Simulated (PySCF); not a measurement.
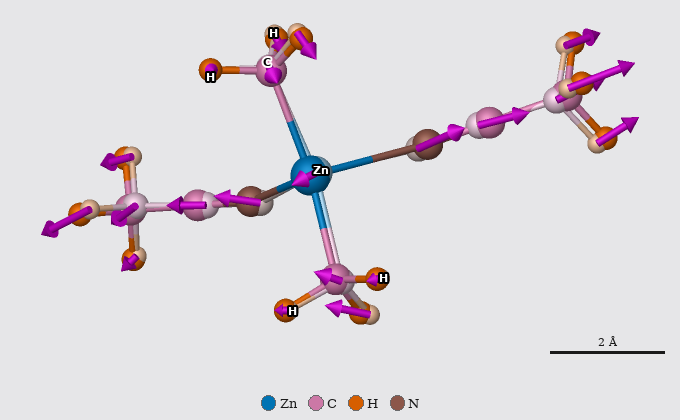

A relaxation of C6H12N2Zn. The starting structure is drawn faded, the final one solid; purple arrows show the displacements, 5 times their true length. The two geometries are superimposed by the best rigid fit.

Style: ball-and-stick. Shown at a tilt.

The start comes from GFN2-xTB. Its atoms were then displaced at random by about 0.03 Å.

All numbers below come from PBE0-D3(BJ)/def2-SVP geometry optimisation, gas phase (PySCF 2.14.0, density-fitted response routines). 

Question: What happened in the run?

Answer: The largest move after the best rigid fit is that of an H atom, 0.25 Å. Largest moves by element: H 0.25 Å, N 0.24 Å, C 0.20 Å, Zn 0.11 Å. Near-neighbour distances that change, for instance: N–Zn 2.211 → 2.390 Å, C–H 1.178 → 1.099 Å, C–Zn 2.058 → 1.980 Å, C–H 1.040 → 1.100 Å. Among the angles between lasting bonds that change: Zn–N–C 140.4° → 151.2°, N–Zn–N 85.2° → 92.2°, H–C–H 102.4° → 109.0°. After 9 geometry steps the energy has fallen by 44.1 kJ/mol. Cost: 2.2 min on 2 threads of Intel(R) Xeon(R) Platinum 8488C, with other jobs on the host.
